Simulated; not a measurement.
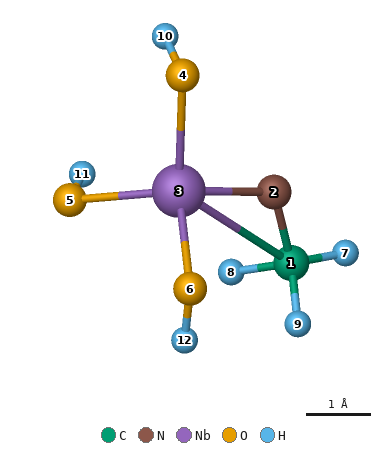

Starting structure of CH₆NNbO₃ (coarse preliminary run). Style: ball-and-stick. Shown from a free direction.

The start comes from a force field.

Method: RKS PBE-D4/def2-SVP.

Input file:
```yaml
crystal:
  periodic: [false, false, false]
  atoms:
    - {symbol: C, position_ang: [-0.412200, -1.799900, 0.669000]}
    - {symbol: N, position_ang: [0.615300, -1.027900, 0.053600]}
    - {symbol: Nb, position_ang: [0.434400, 0.855400, -0.216600]}
    - {symbol: O, position_ang: [2.232500, 1.566400, -1.080700]}
    - {symbol: O, position_ang: [-1.123100, 1.238400, -1.415900]}
    - {symbol: O, position_ang: [0.203900, 1.778300, 1.591100]}
    - {symbol: H, position_ang: [-0.164100, -2.826900, 0.724700]}
    - {symbol: H, position_ang: [-1.336500, -1.621500, 0.033300]}
    - {symbol: H, position_ang: [-0.646200, -1.342900, 1.718500]}
    - {symbol: H, position_ang: [2.124700, 1.205800, -1.978800]}
    - {symbol: H, position_ang: [-1.188500, 0.464200, -1.982600]}
    - {symbol: H, position_ang: [-0.663100, 1.455400, 1.918300]}
basis:
  gaussian: {orbitals: def2-SVP}
hamiltonian: {xc: pbe, dispersion: d4}
relax: {f_tol: 0.03, max_steps: 200}
```

Command:
```bash
dft run in.yaml --threads 4 --pin off --events-out ev --progress --plain --max-ram 11315MiB
```

What does the optimiser find from here?

After 9 accepted moves (10 points after the start) the energy has fallen by 2.193 eV. The largest force component goes from 4.4 to 0.0055 eV/Å. The line search rejected the trial step at point 8 of the run, counted from 0. The largest move after the best rigid fit is that of H10, 1.19 Å. Largest moves by element: H 1.19 Å, N 0.83 Å, O 0.61 Å, Nb 0.34 Å, C 0.17 Å. Near-neighbour distances that change, for instance: C1–Nb3 2.924 → 3.192 Å, Nb3–O4 2.118 → 1.923 Å, N2–Nb3 1.911 → 1.770 Å, Nb3–O6 2.043 → 1.923 Å. Among the angles between lasting bonds that change: C1–N2–Nb3 121.8° → 179.5°, Nb3–O4–H10 99.1° → 130.5°, Nb3–O6–H12 104.2° → 129.9°. Among other motions, groups turn about Nb3–O4 by about 70°, Nb3–O6 by about 60°, Nb3–O5 by about 35°. Cost: 12 s on 4 threads of Intel Xeon 6975P-C, with other jobs on the host.

The structure at the end:

```xyz
12

C    -0.3286   -1.9382    0.6060
N    -0.0883   -0.5999    0.1877
Nb    0.1969    1.0677   -0.3313
O     1.9699    1.1881   -1.0658
O    -1.1168    1.5140   -1.6627
O     0.0199    2.2155    1.2012
H     0.5415   -2.6014    0.3934
H    -1.2111   -2.3802    0.0883
H    -0.5273   -1.9995    1.7010
H     2.6538    0.5071   -1.1766
H    -1.8369    0.9752   -2.0301
H    -0.1957    1.9963    2.1228
```

After the run, drawn alike:

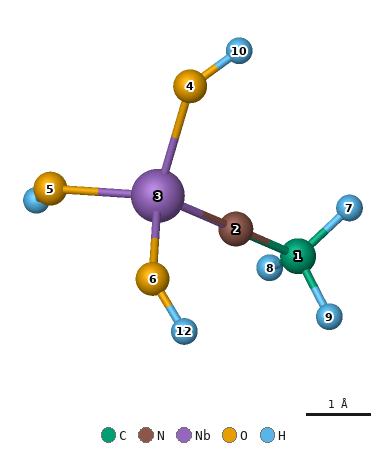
